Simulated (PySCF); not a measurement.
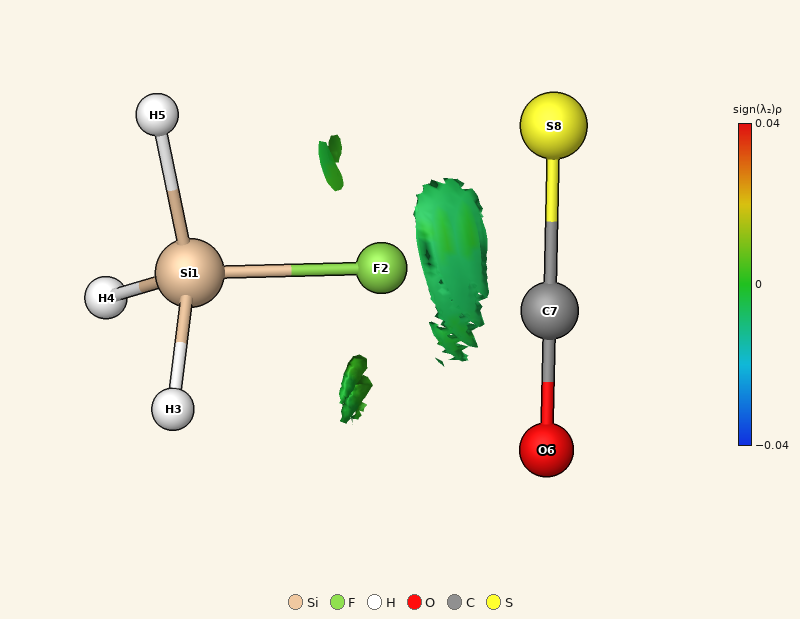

Figure 1: CH3FOSSi, SMILES `[SiH3]F.O=C=S`. Non-covalent interaction surfaces between the fragments (reduced density gradient s = 0.4, coloured by sign(λ₂)ρ in a.u.; trimmed to the region between the fragments where ρ is under 0.06 a.u.). Fragment A: SiH3F (atoms 1–5); fragment B: CSO.

Method: BP86/def2-SVPD; geometry: GFN2-xTB; program: PySCF. GFN2-xTB bond lengths at metals and heavier atoms can be off by up to 0.1 Å and shapes distorted, which carries into these values.

Cartesian coordinates (Å):

```
Si1     -2.1612   -0.1769   -0.3531
F2      -1.2992    0.0901    0.9777
H3      -1.7345    0.8511   -1.2886
H4      -3.5480   -0.0533    0.0620
H5      -1.7903   -1.5208   -0.7676
O6       1.2280    1.6943   -0.1322
C7       1.5031    0.5751   -0.0757
S8       1.8862   -0.9134   -0.0219
```

**Which interactions hold the two fragments together?**

Bond critical points between the fragments: F2···C7, 3.03 Å, ρ = 0.006 a.u., a bond path close to vanishing (ellipticity 2.1). It is weak and appears green (van der Waals range). The pose is a local one from a semi-empirical search, not shown to be the most stable.

**How strongly are they bound?**

The counterpoise-corrected interaction energy of the frozen fragments is +1.5 kcal/mol without dispersion correction and −1.1 kcal/mol with D3(BJ). The pair geometry is semi-empirical, not a minimum at this level.

Run time: 48 s on 1 thread of Arm Neoverse V1, on a shared host, peak memory 0.51 GiB.
